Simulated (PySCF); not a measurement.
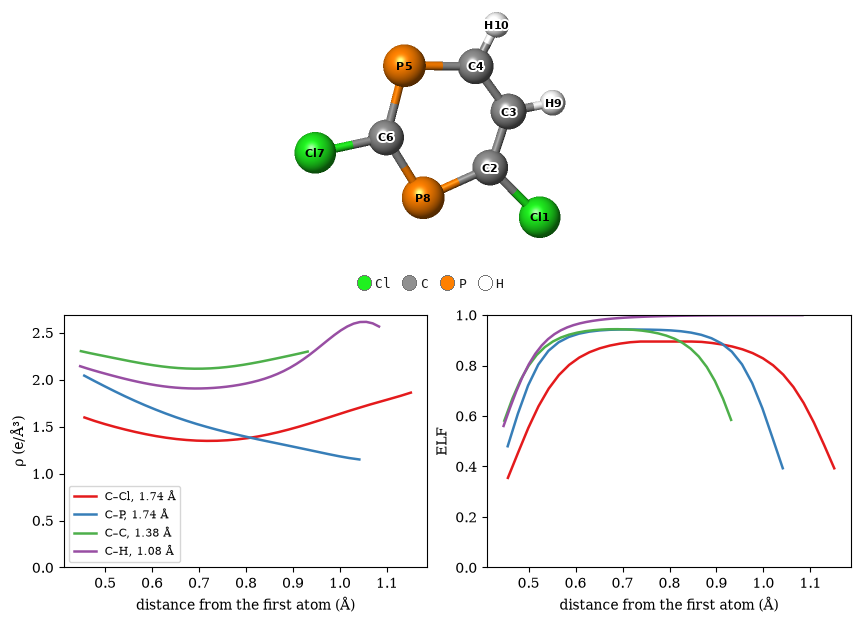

The picture shows: C₄H₂Cl₂P₂ (SMILES Clc1ccpc(Cl)p1). Electron density and ELF along straight lines between neighbouring atoms. The curves leave out the atomic cores. The structure is drawn too.

Geometry: GFN2-xTB.

The calculation used CAM-B3LYP/def2-SVPD, SCF density, gas phase (PySCF 2.14.0).

```csv
atom,x (Å),y (Å),z (Å)
Cl,-1.9828,-2.2924,0.1890
C,-0.7663,-1.0591,0.0625
C,-1.1787,0.2530,0.1985
C,-0.3642,1.3641,0.1291
P,1.3479,1.4545,-0.1381
C,1.7544,-0.2319,-0.2927
Cl,3.4493,-0.5193,-0.5779
P,0.8295,-1.7046,-0.2246
H,-2.2352,0.4142,0.3748
H,-0.8448,2.3262,0.2567
```

**Compare the contacts.**

C–Cl (1.74 Å): the density is about 1.4 e/Å³ at the midpoint; the ELF peaks at about 0.90 between the atoms, as expected for a covalent bond.
C–P (1.74 Å): ρ is about 1.3 e/Å³ halfway; the ELF peaks at about 0.95 between the atoms: localised, covalent bonding.
C–C (1.38 Å): ρ is about 2.1 e/Å³ halfway; the ELF peaks at about 0.95 between the atoms, as expected for localised, covalent bonding.
C–H (1.08 Å): ρ at the midpoint is about 2 e/Å³; the ELF climbs to about 1 towards the hydrogen, as it does in any bond to H; a covalent bond by its length.

Cost: the TDDFT CAM-B3LYP/def2-SVPD run behind this (10 atoms in its input) needed 1.8 min of wall time on one thread (processor not recorded).
